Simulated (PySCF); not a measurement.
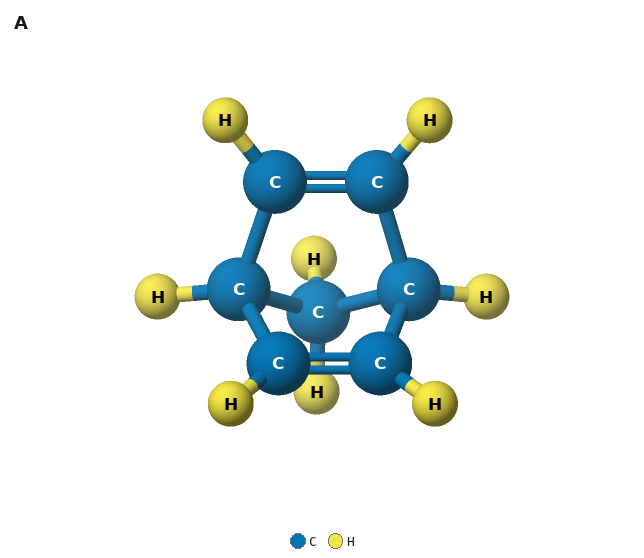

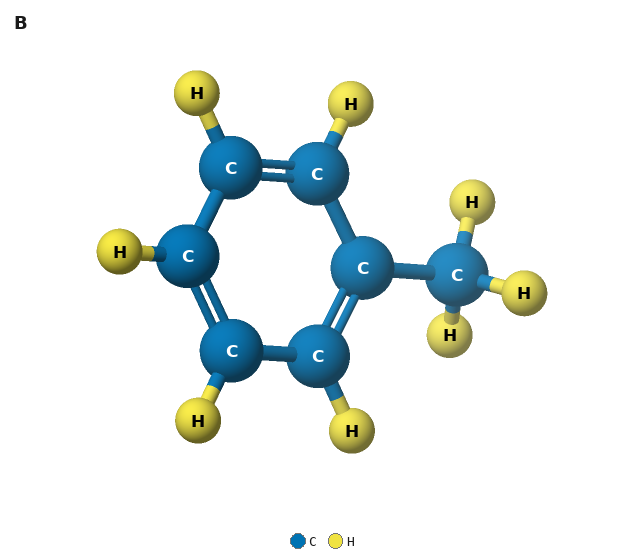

2 stationary structures of one formula. Geometries: PBE0-D3(BJ)/def2-SVP. Electronic energies: PBE0-D3(BJ)/def2-SVP (PySCF 2.14.0), without zero-point energy. No frequency run is at hand to confirm each as a minimum.

Which structure is the most stable?

Answer. B is lowest; A lies 48.7 kcal/mol above it. A is `C1=C[C@H]2C=C[C@@H]1C2`, B is `Cc1ccccc1`.

Timing: of two timed runs behind this (PBE0-D3(BJ)/def2-SVP geometry optimisation; inputs of 15 atoms), the shorter took 21 s of wall time and the longer 41 s, on one thread (processor not recorded).
